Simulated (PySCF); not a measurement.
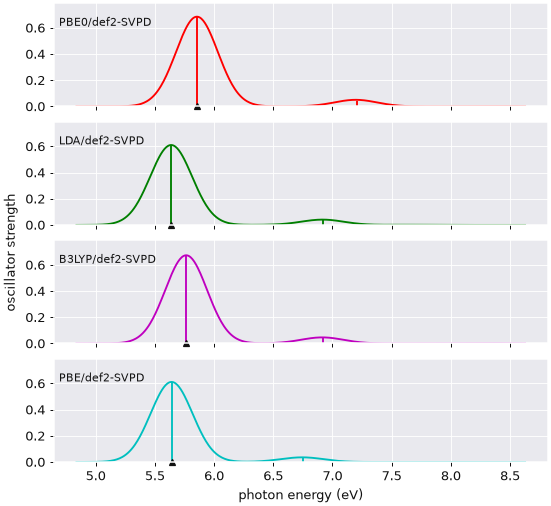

Vertical TDDFT spectra of C₄H₆, SMILES C=CC=C at one geometry and several levels (PySCF 2.14.0, at a PBE0-D3(BJ)/def2-SVP geometry (no frequency check)); sticks with Gaussians of 1/e half-width 0.25 eV, the triangle marks S1, which has the same leading orbital pair at all these levels. Only the lowest states were computed, so the high end is incomplete. States within 0.01 eV of each other are merged, with their strengths summed. The highest state may be half of a pair whose partner wasn't computed.

### How far does S1 move with the level of theory?

From lowest to highest: LDA/def2-SVPD 5.64 eV, PBE/def2-SVPD 5.64 eV, B3LYP/def2-SVPD 5.76 eV, PBE0/def2-SVPD 5.86 eV; a spread of 0.22 eV.

Caveats, for all or some of the runs: core orbitals are frozen in the response; one conformer of a flexible molecule; states above the negative HOMO energy depend on the basis.

Wall times with 10 atoms in the input: TDDFT B3LYP/def2-SVPD, 9.4 s; TDDFT PBE0/def2-SVPD, 10 s; TDDFT LDA/def2-SVPD, 11 s; TDDFT PBE/def2-SVPD, 18 s. They ran on one thread of Intel Xeon 6975P-C. This isn't a like-for-like benchmark. The hosts were shared, so the times are rough.
